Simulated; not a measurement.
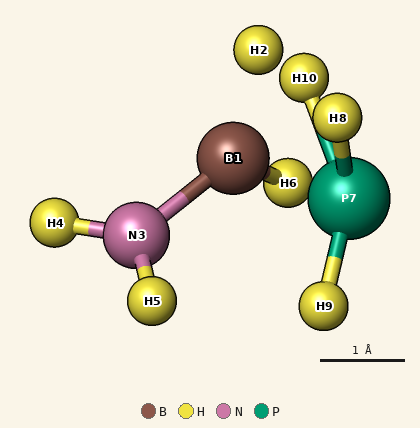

**Figure 1.** The starting structure (ball-and-stick view, seen at a tilt; atoms are numbered from 1 in the order of the input). Bond lengths as drawn: B–H 1.19 Å, B–N 1.55 Å, H–N 1.06 Å and H–P 1.42 to 1.56 Å.

BPNH₇: geometry relaxation (part 1 of 2)

BPNH₇, computed with RKS B3LYP-D4/def2-SVP.

The input holds or restrains some coordinates. It belongs to a series of runs on one base structure; here: pulled along the bonds that form and break, towards end B. Figures and captions count atoms from 1; the log counts them from 0 in places.

**Input**
```yaml
crystal:
  periodic: [false, false, false]
  atoms:
    - { symbol: B, position_ang: [0.0, 0.0, 0.0] }
    - { symbol: H, position_ang: [0.0, 0.0, 1.54] }
    - { symbol: "N", position_ang: [1.3423, 0.0, -0.775] }
    - { symbol: H, position_ang: [1.8089, -0.9179, -1.0268] }
    - { symbol: H, position_ang: [1.7937, 0.9179, -1.0532] }
    - { symbol: H, position_ang: [-1.0305, 0.0, -0.595] }
    - { symbol: P, position_ang: [0.0991, 2.0949, 0.6969] }
    - { symbol: H, position_ang: [0.6595, 2.1347, 2.001] }
    - { symbol: H, position_ang: [0.9104, 2.8515, -0.1895] }
    - { symbol: H, position_ang: [0.0413, 0.873, 1.6712] }
basis:
  gaussian: { orbitals: def2-SVP }
hamiltonian:
  xc: b3lyp
  dispersion: d4
relax:
  f_tol: 0.15
  max_steps: 25
  restrain:
    - { distance: [0, 6], at: 1.91, k: 30.0 }
    - { distance: [9, 1], at: 0.66, k: 30.0 }
    - { distance: [0, 1], at: 2.39, k: 30.0 }
    - { distance: [9, 6], at: 2.62, k: 30.0 }
output:
  orbitals: {}
```

Run on 1 thread of Intel Xeon @ 2.90GHz (Ice Lake), 32 GiB of memory available, shared host.

Command:
```bash
dft run input.yaml --threads 1 --pin off --max-ram 2048MiB --backend cpu --events-out ev --progress --plain --runs-dir out
```

**Output**
```
The last accepted step is kept in [file] (removed where the run ends without a failure and the disk answers)
Engine: dft, x86_64-unknown-linux-gnu
Functional definition: B3LYP
  parameter a0 = 0.2
  parameter ax = 0.72
  parameter ac = 0.81
  exchange = (1 - a0 - ax)*slater_x + ax*b88_x + a0*exact_x
  correlation = (1 - ac)*vwn_rpa_c + ac*lyp_c
892 factors; integrals over basis functions are off by at most 3.8e-4 eV
mean field evaluation 1: about -11555.2196 eV, gradient 5.0e1 eV
mean field evaluation 2: about -11532.5306 eV, gradient 9.8e1 eV
mean field evaluation 4: about -11560.5190 eV, gradient 4.6e0 eV
mean field evaluation 8: about -11560.6118 eV, gradient 7.4e-2 eV
mean field evaluation 16: about -11560.6118 eV, gradient 4.6e-5 eV
mean field -11560.61177470 eV, -424.8446466563 hartree, gradient 4.6e-5 eV, S^2 0.000000; 0 other end points of the search recorded, 0 dependent functions left out
the calculation of the forces begins
reference -11560.61200939 eV, -424.8446552809 hartree; 17, 17 occupied and 64, 64 virtual orbitals, 892 factors
relax step   1: F+E_penalty+E_count = -11560.89021599 eV  Δ(F+E_penalty+E_count) = +0.000e0 eV  max|allowed force component| = 4.072e0 eV/Å  E_restraint = 29.67023238 eV  max|allowed force component, restraints' pulls added| = 3.390e1 eV/Å  Δτ_max = 0.0000 Å  (27 SCF iters, accepted)
  distance B 0 - P 6 = 2.2100 Å
  distance H 9 - H 1 = 0.8838 Å
  distance B 0 - H 1 = 1.5400 Å
  distance H 9 - P 6 = 1.5639 Å
these checks for a lower state are left out or cut short: starts, cluster_reference, orbital_swaps, neighbouring_geometries, increment
892 factors; integrals over basis functions are off by at most 9.7e-4 eV
mean field -11562.07402222 eV, -424.8983832613 hartree, gradient 1.8e-5 eV, S^2 0.000000; 0 other end points of the search recorded, 0 dependent functions left out
[... from here on the field's lines of each further geometry are left out, up to the last ...]
relax step   2: F+E_penalty+E_count = -11562.34737610 eV  Δ(F+E_penalty+E_count) = -1.457e0 eV  max|allowed force component| = 4.343e0 eV/Å  E_restraint = 14.12145682 eV  max|allowed force component, restraints' pulls added| = 1.916e1 eV/Å  Δτ_max = 0.1948 Å  (35 SCF iters, accepted)
relax step   3: F+E_penalty+E_count = -11563.35074333 eV  Δ(F+E_penalty+E_count) = -1.003e0 eV  max|allowed force component| = 4.984e0 eV/Å  E_restraint = 4.73404343 eV  max|allowed force component, restraints' pulls added| = 9.632e0 eV/Å  Δτ_max = 0.1949 Å  (28 SCF iters, accepted)
relax step   4: F+E_penalty+E_count = -11564.39448138 eV  Δ(F+E_penalty+E_count) = -1.044e0 eV  max|allowed force component| = 2.521e0 eV/Å  E_restraint = 0.53699069 eV  max|allowed force component, restraints' pulls added| = 3.550e0 eV/Å  Δτ_max = 0.1950 Å  (27 SCF iters, accepted)
relax step   5: F+E_penalty+E_count = -11565.17477119 eV  Δ(F+E_penalty+E_count) = -7.803e-1 eV  max|allowed force component| = 1.653e0 eV/Å  E_restraint = 0.07252216 eV  max|allowed force component, restraints' pulls added| = 1.519e0 eV/Å  Δτ_max = 0.1946 Å  (26 SCF iters, accepted)
relax step   6: F+E_penalty+E_count = -11565.37294453 eV  Δ(F+E_penalty+E_count) = -1.982e-1 eV  max|allowed force component| = 2.707e0 eV/Å  E_restraint = 0.07156736 eV  max|allowed force component, restraints' pulls added| = 2.707e0 eV/Å  Δτ_max = 0.1995 Å  (27 SCF iters, accepted)
relax step   7: F+E_penalty+E_count = -11565.48522783 eV  Δ(F+E_penalty+E_count) = -1.123e-1 eV  max|allowed force component| = 1.694e0 eV/Å  E_restraint = 0.06006232 eV  max|allowed force component, restraints' pulls added| = 1.126e0 eV/Å  Δτ_max = 0.2000 Å  (27 SCF iters, accepted)
relax step   8: F+E_penalty+E_count = -11565.50415733 eV  Δ(F+E_penalty+E_count) = -1.893e-2 eV  max|allowed force component| = 1.733e0 eV/Å  E_restraint = 0.05715659 eV  max|allowed force component, restraints' pulls added| = 3.167e-1 eV/Å  Δτ_max = 0.1190 Å  (28 SCF iters, accepted)
relax step   9: F+E_penalty+E_count = -11565.51996623 eV  Δ(F+E_penalty+E_count) = -1.581e-2 eV  max|allowed force component| = 1.710e0 eV/Å  E_restraint = 0.05508806 eV  max|allowed force component, restraints' pulls added| = 1.535e-1 eV/Å  Δτ_max = 0.1236 Å  (27 SCF iters, accepted)
relax step  10: F+E_penalty+E_count = -11565.57086713 eV  Δ(F+E_penalty+E_count) = -5.090e-2 eV  max|allowed force component| = 8.569e-1 eV/Å  E_restraint = 0.09974115 eV  max|allowed force component, restraints' pulls added| = 1.246e0 eV/Å  Δτ_max = 0.1993 Å  (25 SCF iters, accepted)
relax step  11: F+E_penalty+E_count = -11565.56100183 eV  Δ(F+E_penalty+E_count) = +9.865e-3 eV  max|allowed force component| = 1.382e0 eV/Å  E_restraint = 0.06019682 eV  max|allowed force component, restraints' pulls added| = 1.518e-1 eV/Å  Δτ_max = 0.2000 Å  (27 SCF iters, accepted)
relax step  12: F+E_penalty+E_count = -11565.59402639 eV  Δ(F+E_penalty+E_count) = -3.302e-2 eV  max|allowed force component| = 7.174e-1 eV/Å  E_restraint = 0.10446312 eV  max|allowed force component, restraints' pulls added| = 1.194e0 eV/Å  Δτ_max = 0.1693 Å  (28 SCF iters, rejected (line search))
relax step  13: F+E_penalty+E_count = -11565.56883968 eV  Δ(F+E_penalty+E_count) = -7.838e-3 eV  max|allowed force component| = 1.365e0 eV/Å  E_restraint = 0.05909663 eV  max|allowed force component, restraints' pulls added| = 6.588e-2 eV/Å  Δτ_max = 0.0846 Å  (28 SCF iters, accepted)
relax step  14: F+E_penalty+E_count = -11565.58416365 eV  Δ(F+E_penalty+E_count) = -1.532e-2 eV  max|allowed force component| = 1.138e0 eV/Å  E_restraint = 0.07091714 eV  max|allowed force component, restraints' pulls added| = 3.999e-1 eV/Å  Δτ_max = 0.0952 Å  (28 SCF iters, accepted)
relax step  15: F+E_penalty+E_count = -11565.58767481 eV  Δ(F+E_penalty+E_count) = -3.511e-3 eV  max|allowed force component| = 1.175e0 eV/Å  E_restraint = 0.06870369 eV  max|allowed force component, restraints' pulls added| = 3.269e-1 eV/Å  Δτ_max = 0.1106 Å  (28 SCF iters, accepted)
relax step  16: F+E_penalty+E_count = -11565.58873374 eV  Δ(F+E_penalty+E_count) = -1.059e-3 eV  max|allowed force component| = 1.260e0 eV/Å  E_restraint = 0.06147580 eV  max|allowed force component, restraints' pulls added| = 3.176e-1 eV/Å  Δτ_max = 0.1900 Å  (26 SCF iters, accepted)
relax step  17: F+E_penalty+E_count = -11565.60819119 eV  Δ(F+E_penalty+E_count) = -1.946e-2 eV  max|allowed force component| = 9.771e-1 eV/Å  E_restraint = 0.07569626 eV  max|allowed force component, restraints' pulls added| = 5.586e-1 eV/Å  Δτ_max = 0.1399 Å  (28 SCF iters, accepted)
relax step  18: F+E_penalty+E_count = -11565.60295745 eV  Δ(F+E_penalty+E_count) = +5.234e-3 eV  max|allowed force component| = 1.259e0 eV/Å  E_restraint = 0.05374662 eV  max|allowed force component, restraints' pulls added| = 5.122e-1 eV/Å  Δτ_max = 0.2000 Å  (26 SCF iters, accepted)
relax step  19: F+E_penalty+E_count = -11565.62298244 eV  Δ(F+E_penalty+E_count) = -2.002e-2 eV  max|allowed force component| = 1.238e0 eV/Å  E_restraint = 0.05588898 eV  max|allowed force component, restraints' pulls added| = 9.674e-2 eV/Å  Δτ_max = 0.0956 Å  (28 SCF iters, accepted)
relax step  20: F+E_penalty+E_count = -11565.63904734 eV  Δ(F+E_penalty+E_count) = -1.606e-2 eV  max|allowed force component| = 1.194e0 eV/Å  E_restraint = 0.06708860 eV  max|allowed force component, restraints' pulls added| = 2.884e-1 eV/Å  Δτ_max = 0.1964 Å  (27 SCF iters, accepted)
relax step  21: F+E_penalty+E_count = -11565.63700685 eV  Δ(F+E_penalty+E_count) = +2.040e-3 eV  max|allowed force component| = 1.233e0 eV/Å  E_restraint = 0.05649116 eV  max|allowed force component, restraints' pulls added| = 1.007e-1 eV/Å  Δτ_max = 0.0788 Å  (27 SCF iters, accepted)
relax step  22: F+E_penalty+E_count = -11565.64959335 eV  Δ(F+E_penalty+E_count) = -1.259e-2 eV  max|allowed force component| = 1.050e0 eV/Å  E_restraint = 0.06532309 eV  max|allowed force component, restraints' pulls added| = 2.681e-1 eV/Å  Δτ_max = 0.1600 Å  (27 SCF iters, accepted)
the calculation of the forces begins
reference -11565.38915494 eV, -425.0202121418 hartree; 17, 17 occupied and 64, 64 virtual orbitals, 893 factors
relax step  23: F+E_penalty+E_count = -11565.64821830 eV  Δ(F+E_penalty+E_count) = +1.375e-3 eV  max|allowed force component| = 1.163e0 eV/Å  E_restraint = 0.05935119 eV  max|allowed force component, restraints' pulls added| = 1.243e-1 eV/Å  Δτ_max = 0.0406 Å  (28 SCF iters, accepted)
```

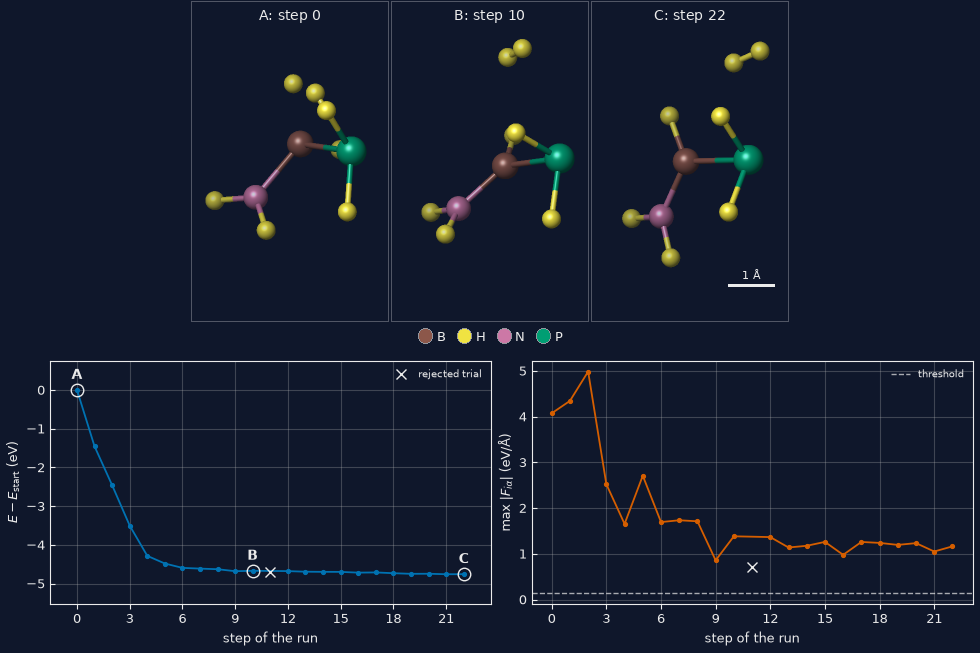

**Figure 2.** Frames of the restrained relaxation (ball-and-stick view, seen at an oblique angle) above the curves, on which the letters mark them (the first geometry is step 0 here and step 1 in the log).

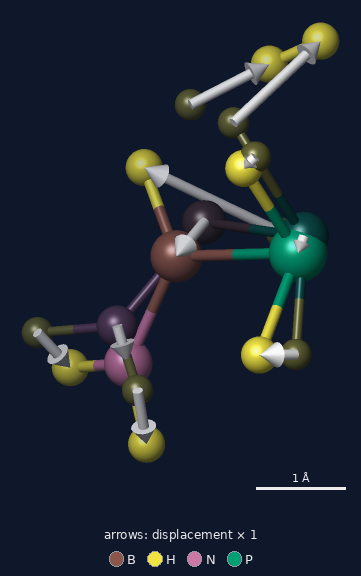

**Figure 3.** Start (faint) and end (solid) with the displacements as white arrows, at true length (ball-and-stick view, seen at an oblique angle). The two geometries are laid on each other by the best rigid fit. Over 22 geometry steps the energy falls by 4.758 eV. The largest force component goes from 4.1 to 1.2 eV/Å. The line search rejected the trial step at point 11 (counted from 0) and went back. The atom that moves furthest after the best rigid fit is H6 (1.90 Å). Largest moves by element: H 1.90 Å, B 0.78 Å, N 0.45 Å, P 0.20 Å. Distances before and after: P7–H10 1.564 → 2.629 Å, B1–P7 2.210 → 1.919 Å, H2–H10 0.884 → 0.719 Å, B1–N3 1.550 → 1.397 Å. Bonds break: P7–H10 (1.56 → 2.63 Å). Among the angles that change: N3–B1–P7 96.8° → 121.0°, H6–B1–P7 101.3° → 122.1°, H8–P7–H9 109.4° → 95.3°. (Atoms are counted from 1 in the order of the input.)

```
  distance B 0 - P 6 = 1.9189 Å
  distance H 9 - H 1 = 0.7192 Å
  distance B 0 - H 1 = 2.4070 Å
  distance H 9 - P 6 = 2.6288 Å
893 factors; integrals over basis functions are off by at most 5.0e-4 eV
mean field -11565.38891756 eV, -425.0202034181 hartree, gradient 1.6e-5 eV, S^2 0.000000; 1 other end points of the search recorded, 0 dependent functions left out
the calculation of the forces begins
reference -11565.38915494 eV, -425.0202121418 hartree; 17, 17 occupied and 64, 64 virtual orbitals, 893 factors
Total energy: -11565.64845568 eV, -425.0297412682 hartree
Atom 0 at     0.690639     0.379509    -0.009503 Å, force     0.345981    -0.247449    -0.495694 eV/Å
Atom 1 at    -0.850184     0.120412     1.821455 Å, force     0.601598    -1.162602    -0.493276 eV/Å
Atom 2 at     1.287345     0.193842    -1.258497 Å, force     0.013703     0.073498    -0.013987 eV/Å
Atom 3 at     1.469043    -0.728818    -1.638643 Å, force     0.011365     0.020163    -0.008461 eV/Å
Atom 4 at     1.582972     0.948449    -1.874500 Å, force    -0.067110    -0.124297     0.109059 eV/Å
Atom 5 at     0.418359    -0.619167     0.614246 Å, force     0.041109     0.071104    -0.034201 eV/Å
Atom 6 at     0.191865     2.129923     0.598430 Å, force     0.126142     0.416927    -0.032479 eV/Å
Atom 7 at     0.827954     2.071967     1.874431 Å, force    -0.018172     0.013321    -0.029594 eV/Å
Atom 8 at     1.247876     2.856515    -0.044004 Å, force    -0.014543    -0.010839     0.016568 eV/Å
Atom 9 at    -1.241170     0.601467     2.186184 Å, force    -1.040073     0.950174     0.982066 eV/Å
Dipole moment:     0.324849    -0.196726    -0.386556 e Å
```

**Trajectory as extended XYZ (Å, eV, eV/Å), 23 frames, from step=1 to step=23**
```
10
Properties=species:S:1:pos:R:3:forces:R:3 step=1 energy=-11560.89022
B     0.0000    0.0000    0.0000    4.0719   3.6496  -1.4586
H     0.0000    0.0000    1.5400   -0.3893  -2.1398   0.1998
N     1.3423    0.0000   -0.7750   -1.3649  -1.1753   1.2760
H     1.8089   -0.9179   -1.0268   -0.4593   1.7230   0.2189
H     1.7937    0.9179   -1.0532   -0.5332  -1.9878   0.6228
H    -1.0305    0.0000   -0.5950   -0.7146  -0.6574   0.8749
P     0.0991    2.0949    0.6969   -2.6938   2.9274  -2.1936
H     0.6595    2.1347    2.0010    1.0029   0.2972   0.0121
H     0.9104    2.8515   -0.1895    0.7798  -0.1293   0.3072
H     0.0413    0.8730    1.6712    0.3004  -2.5076   0.1404
10
Properties=species:S:1:pos:R:3:forces:R:3 step=2 energy=-11562.34738
B     0.0249    0.1080   -0.1166    3.7203   4.3428  -1.6848
H    -0.0035   -0.0214    1.6978   -0.4114  -2.6639   0.3500
N     1.3465   -0.0033   -0.7767   -1.2989  -1.0329   0.9079
H     1.8055   -0.9084   -1.0250   -0.4436   1.1848  -0.2211
H     1.7938    0.9020   -1.0501   -0.0514  -1.5417   0.7179
H    -1.0431   -0.0054   -0.5953   -0.8061  -1.3547   0.7220
P     0.0747    2.1697    0.5834   -2.7634  -0.1030   1.0162
H     0.6584    2.1381    1.9742    0.3468   0.2708  -1.6475
H     0.9307    2.8635   -0.2021    1.6831   0.7175  -0.7365
H     0.0368    0.7114    1.7799    0.0248   0.1805   0.5758
10
Properties=species:S:1:pos:R:3:forces:R:3 step=3 energy=-11563.35074
B     0.0601    0.2553   -0.2392    1.2426   2.8710  -0.9177
H    -0.0141   -0.0750    1.8289   -0.5467  -4.9842  -0.1723
N     1.3438   -0.0086   -0.7755   -0.2584  -0.2188   0.1163
H     1.7965   -0.9010   -1.0301   -0.5126   0.7212  -0.3458
H     1.7991    0.8845   -1.0403    0.4467  -1.2446   0.6033
H    -1.0511   -0.0293   -0.5867    0.0046  -1.1757   0.7002
P     0.0408    2.2231    0.4782   -2.7073  -0.9848   2.7924
H     0.6565    2.1415    1.9382   -0.2027   0.3611  -2.4900
H     0.9582    2.8778   -0.2191    2.3194   1.0443  -1.2154
H     0.0349    0.5857    1.9152    0.2144   3.6105   0.9289
10
Properties=species:S:1:pos:R:3:forces:R:3 step=4 energy=-11564.39448
B     0.0721    0.4206   -0.3326   -0.0279   0.2724  -0.4410
H    -0.0364   -0.1983    1.9241   -0.3456  -2.2671  -0.1895
N     1.3393    0.0029   -0.7747   -0.3320   0.5534  -0.0594
H     1.7690   -0.8880   -1.0418   -0.5908   0.4079  -0.2660
H     1.8332    0.8624   -1.0245    0.9339  -0.7295   0.3726
H    -1.0344   -0.0598   -0.5569    0.6271  -0.4741   0.5534
P    -0.0194    2.2757    0.3883   -1.3414  -0.0363   2.5208
H     0.6407    2.1567    1.8460   -0.6019   0.2242  -2.4926
H     1.0163    2.8929   -0.2427    1.5232   0.5420  -0.6753
H     0.0444    0.4890    2.0843    0.1554   1.5071   0.6771
10
Properties=species:S:1:pos:R:3:forces:R:3 step=5 energy=-11565.17477
B     0.0702    0.5158   -0.3394    0.3482  -0.8153  -0.4232
H    -0.0668   -0.2596    1.9324   -0.3587  -1.6535  -0.2804
N     1.3143    0.0381   -0.7900   -0.0241   1.5189   0.0196
H     1.6799   -0.8631   -1.0946   -0.5050   0.2162  -0.1353
H     1.9419    0.8453   -0.9264    0.3631  -1.0126   0.2411
H    -0.9630   -0.0884   -0.4623    0.0773  -0.3931   0.2686
P    -0.0920    2.3171    0.3651   -0.0821   0.8522   0.6849
H     0.6051    2.1708    1.6552   -0.3658  -0.0171  -0.8554
H     1.0635    2.8720   -0.2379    0.2986   0.1536  -0.2320
H     0.0716    0.4061    2.1674    0.2485   1.1506   0.7122
```

The B3LYP-D4/def2-SVP relaxation behind this (10 atoms in its input) needed 55 s on one thread of Intel Xeon Platinum 8375C (Ice Lake). The machine was shared with other jobs. The program was a development build.
